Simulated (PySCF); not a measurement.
```xyz
17

C     2.7824   -1.0131    0.4145
C     1.8735   -0.0669   -0.3180
O     2.2008    0.6714   -1.2026
O     0.6184   -0.1499    0.1690
C    -0.3837    0.7028   -0.3913
O    -0.8855    1.5273    0.5883
C    -1.9072    0.7929    1.2499
C    -2.2868   -0.3056    0.2343
O    -1.4211   -0.0634   -0.8675
H     3.0275   -0.5790    1.3819
H     3.6953   -1.1548   -0.1556
H     2.2787   -1.9606    0.5808
H     0.0692    1.2903   -1.1987
H    -1.5230    0.3661    2.1816
H    -2.7215    1.4857    1.4653
H    -2.1124   -1.3080    0.6377
H    -3.3116   -0.2232   -0.1302
```

Geometry: GFN2-xTB, NEB image 0 of 0 to 8.

Method: PySCF, PBE0/pcSseg-1, SCF density, gas phase, non-relativistic.

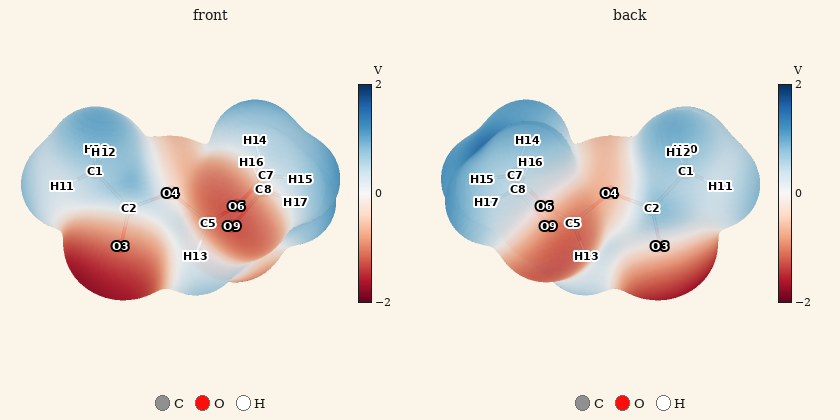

C5H8O4 (SMILES CC(=O)OC1OCCO1). The electrostatic potential painted on the density surface at 0.002 e/bohr³, seen from the front and from behind; the colour scale runs from red (negative) to blue (positive).

> Where is the surface potential most negative and most positive?

The most negative region (about −1.7 V, or −39 kcal/mol for a unit charge) lies over O3, the most positive (about +1.4 V, or +32 kcal/mol for a unit charge) over C7 and C8. O3 is a likely acceptor of a hydrogen bond.

> How polar is the molecule by this calculation?

Its dipole moment is 3.82 D.

The PBE0/pcSseg-1 NMR shielding run behind this (17 atoms in its input) took 55 s on one thread of Intel Xeon at 2.7 GHz, with a peak memory of 0.86 GiB. The host was shared, so the time is rough.
